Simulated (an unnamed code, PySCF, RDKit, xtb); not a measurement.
# Which structure has the formula SnI4?, part 2 of 2

Given the formula SnI4 and nothing else, which arrangement of the atoms is the most stable in the gas at 298.15 K, and what are its properties?

xtb, the unnamed code and PySCF; isolated molecules.

## 13. Density, orbitals and dipole (PBE0/def2-SVPD)

File input.yaml:

```yaml
crystal:
  periodic: [false, false, false]
  atoms:
    - {symbol: I, position_ang: [-2.368841, -2.235315, -0.091156]}
    - {symbol: I, position_ang: [1.591291, -1.235420, -1.717366]}
    - {symbol: I, position_ang: [0.412292, 0.231373, 2.255721]}
    - {symbol: I, position_ang: [-1.485266, 1.883308, -1.349480]}
    - {symbol: Sn, position_ang: [-0.462640, -0.339010, -0.225567]}
basis:
  gaussian:
    orbitals: def2-SVPD
total_charge: 0
hamiltonian:
  xc: pbe0
output: {forces: true, orbitals: {seedname: orbitals}}
```

The run is started by

```
$ dft run input.yaml --threads 2 --pin off --max-ram 4350MiB --events-out events.jsonl --progress --plain --runs-dir runs
```

The program printed (excerpt; [...] marks lines left out):

```text
Warning: RAYON_NUM_THREADS=2 ignored (pool sized by the plan → 2); use --threads N
Functional definition: PBE0
  name "PBE0"
[...]
2194 factors; integrals over basis functions are off by at most 1.2e-4 eV
[...]
mean field -38241.58956897 eV, -1405.3524955791 hartree, gradient 1.6e-5 eV, S^2 0.000000; 0 other end points of the search recorded, 0 dependent functions left out
[...]
reference -38241.58963577 eV, -1405.3524980343 hartree; 61, 61 occupied and 111, 111 virtual orbitals, 2194 factors
Total energy: -38241.58963577 eV, -1405.3524980343 hartree
Atom 0 at    -2.368841    -2.235315    -0.091156 Å, force     0.061548     0.061243    -0.004336 eV/Å
Atom 1 at     1.591291    -1.235420    -1.717366 Å, force    -0.066332     0.028952     0.048176 eV/Å
Atom 2 at     0.412292     0.231373     2.255721 Å, force    -0.028263    -0.018414    -0.080124 eV/Å
Atom 3 at    -1.485266     1.883308    -1.349480 Å, force     0.033020    -0.071771     0.036305 eV/Å
Atom 4 at    -0.462640    -0.339010    -0.225567 Å, force     0.000027    -0.000010    -0.000021 eV/Å
Dipole moment:    -0.000006     0.000003     0.000004 e Å
```

It took 16 s on 2 threads of Arm Neoverse V1, shared host; peak memory 0.79 GiB.

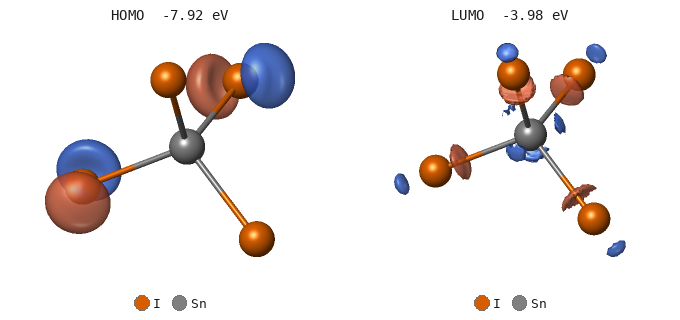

Frontier orbitals of this run, surfaces at ±0.2 Å^-3/2.

## 14. Frequencies after a tight-binding relaxation (GFN2-xTB)

File start.xyz:

```xyz
5
c050a
I     -2.368841    -2.235315    -0.091156
I      1.591291    -1.235420    -1.717366
I      0.412292     0.231373     2.255721
I     -1.485266     1.883308    -1.349480
Sn    -0.462640    -0.339010    -0.225567
```

The run is started by

```
$ xtb start.xyz --gfn 2 --ohess tight
```

The program printed (excerpt; [...] marks lines left out):

```text
* xtb version 6.7.1
[...]
          :  # basis functions                  50          :
[...]
          :  # electrons                        32          :
[...]
          :  Hamiltonian                  GFN2-xTB          :
[...]
          :  net charge                          0          :
          :  unpaired electrons                  0          :
[...]
   *** convergence criteria satisfied after 15 iterations ***
[...]
   *** GEOMETRY OPTIMIZATION CONVERGED AFTER 12 ITERATIONS ***
[...]
   *** convergence criteria satisfied after 3 iterations ***
[...]
         ::                     SUMMARY                     ::
         :::::::::::::::::::::::::::::::::::::::::::::::::::::
         :: total energy             -17.574008583618 Eh    ::
         :: gradient norm              0.000133756983 Eh/a0 ::
         :: HOMO-LUMO gap              1.254612202224 eV    ::
         ::.................................................::
         :: SCC energy               -17.585949280915 Eh    ::
         :: -> isotropic ES           -0.014000249562 Eh    ::
         :: -> anisotropic ES          0.006993159223 Eh    ::
         :: -> anisotropic XC          0.000025856194 Eh    ::
         :: -> dispersion             -0.010218939261 Eh    ::
         :: repulsion energy           0.011940697297 Eh    ::
         :: add. restraining           0.000000000000 Eh    ::
         :: total charge               0.000000000114 e     ::
         :::::::::::::::::::::::::::::::::::::::::::::::::::::
[...]
        16        2.0000           -0.4486387             -12.2081 (HOMO)
        17                         -0.4025326             -10.9535 (LUMO)
[...]
     #   Z          covCN         q      C6AA      α(0)
     1  53          0.873    -0.104   379.447    33.627
     2  53          0.874    -0.104   379.432    33.626
     3  53          0.873    -0.104   379.446    33.627
     4  53          0.873    -0.104   379.447    33.627
     5  50          3.471     0.416   316.493    32.642
[...]
          | TOTAL ENERGY              -17.574008583798 Eh   |
          | TOTAL ENTHALPY            -17.561444670375 Eh   |
          | TOTAL FREE ENERGY         -17.611412281542 Eh   |
          | GRADIENT NORM               0.000133662414 Eh/α |
[...]
```

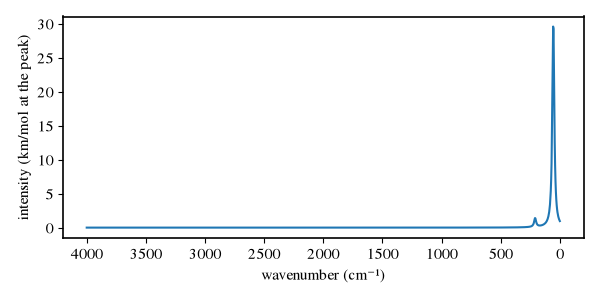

Harmonic infrared spectrum, unscaled, lines broadened by 10 cm⁻¹.

## 15. Electronic excitations (TD-PBE0/def2-SVPD)

An in-house driver calls PySCF's response routines at TD-PBE0/def2-SVPD; it has no typed input.

The program printed:

```text
coarse grid: 40136 points
cycle   1  E = -1399.8482627719  dE = -1.472e+02  |g| = 5.733e+00  |ddm| = 2.417e+01
cycle   2  E = -1395.7383369022  dE =  4.110e+00  |g| = 5.686e+00  |ddm| = 2.366e+01
cycle   3  E = -1403.4966365506  dE = -7.758e+00  |g| = 2.293e+00  |ddm| = 1.196e+01
cycle   4  E = -1404.9716282063  dE = -1.475e+00  |g| = 1.047e+00  |ddm| = 4.889e+00
cycle   5  E = -1405.3452006019  dE = -3.736e-01  |g| = 1.779e-01  |ddm| = 1.927e+00
cycle   6  E = -1405.3521607012  dE = -6.960e-03  |g| = 3.162e-02  |ddm| = 3.526e-01
cycle   7  E = -1405.3524145824  dE = -2.539e-04  |g| = 4.953e-03  |ddm| = 5.283e-02
cycle   8  E = -1405.3524212615  dE = -6.679e-06  |g| = 5.571e-04  |ddm| = 1.107e-02
final grid: 70224 points
cycle   9  E = -1405.3525395107  dE = -1.215e-07  |g| = 5.736e-04  |ddm| = 2.835e-03
cycle  10  E = -1405.3525394164  dE =  9.428e-08  |g| = 7.728e-04  |ddm| = 2.252e-03
cycle  11  E = -1405.3525395921  dE = -1.757e-07  |g| = 1.337e-04  |ddm| = 1.348e-03
cycle  12  E = -1405.3525395986  dE = -6.528e-09  |g| = 6.733e-06  |ddm| = 1.892e-04
cycle  13  E = -1405.3525395986  dE = -7.731e-12  |g| = 4.218e-06  |ddm| = 1.926e-05
converged SCF energy = -1405.3525395986

Static polarisability (au): isotropic 195.034, principal 195.032 195.034 195.036

Singlet excitations
state   eV       nm        f      main configurations
  1   2.8733    431.5   0.00000   H->L 0.99
  2   2.8734    431.5   0.00000   H-1->L 0.99
  3   2.8734    431.5   0.00000   H-2->L 0.99
  4   3.3249    372.9   0.04010   H-3->L 0.97
  5   3.3250    372.9   0.04009   H-4->L 0.87, H-5->L 0.10
  6   3.3250    372.9   0.04010   H-5->L 0.87, H-4->L 0.10
  7   3.3726    367.6   0.00000   H-6->L 0.99
  8   3.3726    367.6   0.00000   H-7->L 0.99

Triplet excitations (Tamm-Dancoff, eV): 2.5891 2.5891 2.5891
```

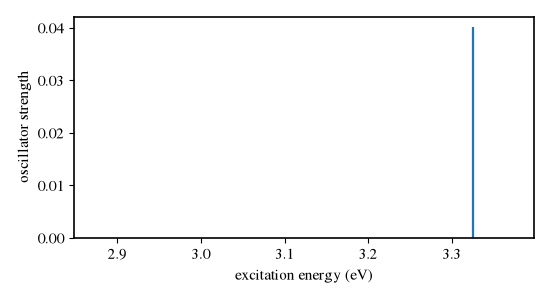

Vertical excitations as sticks.

The roots found:

```csv
excited state,energy (eV),strength
1,2.873,0.0000
2,2.873,0.0000
3,2.873,0.0000
4,3.325,0.0401
5,3.325,0.0401
6,3.325,0.0401
7,3.373,0.0000
8,3.373,0.0000
```

## 16. The cation at the same geometry (PBE0/def2-SVPD)

Edit input.yaml of step 13 so:

```diff
@@ -1 +1,4 @@
+basis:
+  gaussian:
+    orbitals: def2-SVPD
 crystal:
@@ -8,8 +11,7 @@
     - {symbol: Sn, position_ang: [-0.462640, -0.339010, -0.225567]}
-basis:
-  gaussian:
-    orbitals: def2-SVPD
-total_charge: 0
+total_charge: 1
+magnetization:
+  spin_polarized: true
+  initial_magnetization: 1
 hamiltonian:
-  xc: pbe0
-output: {forces: true, orbitals: {seedname: orbitals}}
+  xc: {name: PBE0}
```

The run is started by

```
$ dft run input.yaml --threads 2 --pin off --max-ram 4350MiB --events-out events.jsonl --progress --plain --runs-dir runs
```

The program printed:

```text
Warning: RAYON_NUM_THREADS=2 ignored (pool sized by the plan → 2); use --threads N
Functional definition: PBE0
  name "PBE0"
  parameter a = 0.25
  parameter kappa = 0.804
  parameter beta = 0.06672455060314922
  exchange = (1 - a)*pbe_x(kappa = kappa, mu = beta*pi^2/3) + a*exact_x
  correlation = pbe_c(beta = beta)
2194 factors; integrals over basis functions are off by at most 1.2e-4 eV
mean field evaluation 1: about -38231.4130 eV, gradient 1.0e1 eV
mean field evaluation 2: about -38230.1738 eV, gradient 1.5e1 eV
mean field evaluation 4: about -38232.0653 eV, gradient 9.2e-1 eV
mean field evaluation 8: about -38232.1493 eV, gradient 1.1e-1 eV
mean field evaluation 16: about -38232.1498 eV, gradient 2.6e-2 eV
mean field evaluation 32: about -38232.1499 eV, gradient 4.8e-4 eV
mean field evaluation 64: about -38231.7470 eV, gradient 2.8e0 eV
mean field evaluation 96: about -38232.1491 eV, gradient 7.2e-2 eV
mean field evaluation 128: about -38232.0455 eV, gradient 2.3e0 eV
mean field evaluation 160: about -38232.1499 eV, gradient 7.9e-4 eV
mean field evaluation 192: about -38232.1464 eV, gradient 1.4e-1 eV
```

Wall time 5 min (2 threads of Arm Neoverse V1, shared host).

Time ran out before the run finished.

## 17. The anion at the same geometry (PBE0/def2-SVPD)

Edit input.yaml of step 16 so:

```diff
@@ -1,4 +1 @@
-basis:
-  gaussian:
-    orbitals: def2-SVPD
 crystal:
@@ -11,3 +8,6 @@
     - {symbol: Sn, position_ang: [-0.462640, -0.339010, -0.225567]}
-total_charge: 1
+basis:
+  gaussian:
+    orbitals: def2-SVPD
+total_charge: -1
 magnetization:
@@ -17 +17,3 @@
   xc: {name: PBE0}
+scf:
+  lower_state_search: off
```

The run is started by

```
$ dft run input.yaml --threads 2 --pin off --max-ram 4350MiB --events-out events.jsonl --progress --plain --runs-dir runs
```

The program printed (excerpt; [...] marks lines left out):

```text
Warning: RAYON_NUM_THREADS=2 ignored (pool sized by the plan → 2); use --threads N
Functional definition: PBE0
  name "PBE0"
[...]
2194 factors; integrals over basis functions are off by at most 1.2e-4 eV
[...]
mean field -38244.17399951 eV, -1405.4474716500 hartree, gradient 1.7e-6 eV, S^2 0.753359; 0 other end points of the search recorded, 0 dependent functions left out
reference -38244.17404371 eV, -1405.4474732743 hartree; 62, 61 occupied and 110, 111 virtual orbitals, 2194 factors
Total energy: -38244.17404371 eV, -1405.4474732743 hartree
Checks for a lower state left out: stability, starts, cluster_reference, orbital_swaps, neighbouring_geometries, increment
```

Wall time 13 s (2 threads of Arm Neoverse V1, shared host); peak memory 0.83 GiB.

Parent less the species with the added electron: 2.58 eV.

## 18. The triplet at the same geometry (PBE0/def2-SVPD)

Edit input.yaml of step 17 so:

```diff
@@ -9,11 +9,4 @@
 basis:
-  gaussian:
-    orbitals: def2-SVPD
-total_charge: -1
-magnetization:
-  spin_polarized: true
-  initial_magnetization: 1
-hamiltonian:
-  xc: {name: PBE0}
-scf:
-  lower_state_search: off
+  gaussian: {orbitals: def2-SVPD}
+magnetization: {spin_polarized: true, initial_magnetization: 2}
+hamiltonian: {xc: {name: PBE0}}
```

The run is started by

```
$ dft run input.yaml --threads 2 --pin off --max-ram 4350MiB --events-out events.jsonl --progress --plain --runs-dir runs
```

The program printed:

```text
Warning: RAYON_NUM_THREADS=2 ignored (pool sized by the plan → 2); use --threads N
Functional definition: PBE0
  name "PBE0"
  parameter a = 0.25
  parameter kappa = 0.804
  parameter beta = 0.06672455060314922
  exchange = (1 - a)*pbe_x(kappa = kappa, mu = beta*pi^2/3) + a*exact_x
  correlation = pbe_c(beta = beta)
2194 factors; integrals over basis functions are off by at most 1.2e-4 eV
mean field evaluation 1: about -38238.3426 eV, gradient 7.7e0 eV
mean field evaluation 2: about -38236.7689 eV, gradient 1.6e1 eV
mean field evaluation 4: about -38238.7808 eV, gradient 1.3e0 eV
mean field evaluation 8: about -38238.8700 eV, gradient 1.1e-1 eV
mean field evaluation 16: about -38238.8707 eV, gradient 2.6e-2 eV
mean field evaluation 32: about -38238.8707 eV, gradient 4.6e-4 eV
mean field evaluation 64: about -38238.2129 eV, gradient 7.4e0 eV
mean field evaluation 96: about -38238.8693 eV, gradient 9.7e-2 eV
mean field evaluation 128: about -38238.8707 eV, gradient 3.5e-5 eV
mean field evaluation 160: about -38238.8707 eV, gradient 2.4e-6 eV
mean field evaluation 192: about -38238.8639 eV, gradient 1.5e-1 eV
```

It took 5 min on 2 threads of Arm Neoverse V1, shared host.

Time ran out before the run finished.

## 19. What came out

The summary covers parts 1 to 2.

| quantity | value |
| --- | --- |
| lowest structure found | [I][Sn]([I])([I])[I], singlet, Td |
| next finalist | [I][I][Sn]([I])[I] ‡, singlet, 34.1 kcal/mol higher in G |
| share at equilibrium, among the finalists | 100.0 % |
| funnel | 11 starts, 5 minima at GFN2-xTB, 5 screening runs, 3 relaxed, 2 ranked |
| harmonic wavenumbers, lowest and highest (r2SCAN-D4/def2-SVP) | 43 and 218 cm⁻¹ |
| rotational constants, same geometry | 0.006873 cm⁻¹ |
| dipole moment (PBE0/def2-SVPD) | 0.00 D |
| HOMO energy (PBE0/def2-SVPD) | -7.92 eV |
| LUMO energy (PBE0/def2-SVPD) | -3.98 eV |
| HOMO–LUMO gap (PBE0/def2-SVPD) | 3.94 eV |
| lowest excitation (TD-PBE0/def2-SVPD) | 2.87 eV (f = 0.000) |
| lowest triplet excitation, same level, Tamm-Dancoff | 2.59 eV |
| vertical electron affinity | 2.58 eV |

In words: `[I][Sn]([I])([I])[I]` comes out lowest. The margin of 34.1 kcal/mol over the next finalist is beyond the usual error of the last level; it says nothing of structures that weren't ranked. r2SCAN-D4/def2-SVP, relaxed, HF/def2-SVP and MP2/def2-SVP already put its bonding pattern lowest among the structures in one piece. Spin-orbit coupling, which matters for elements this heavy, is left out. 2 minima inside the window were never screened. The search is not exhaustive (a finite list of starts, one conformer a finalist), so a lower isomer can't be ruled out. The lowest isomer need not be the one that is made and kept in a bottle, which depends on barriers.

‡ marks the bonded skeleton alone, with all bonds drawn single: no Lewis structure was assigned that passes a check against the bond lengths.
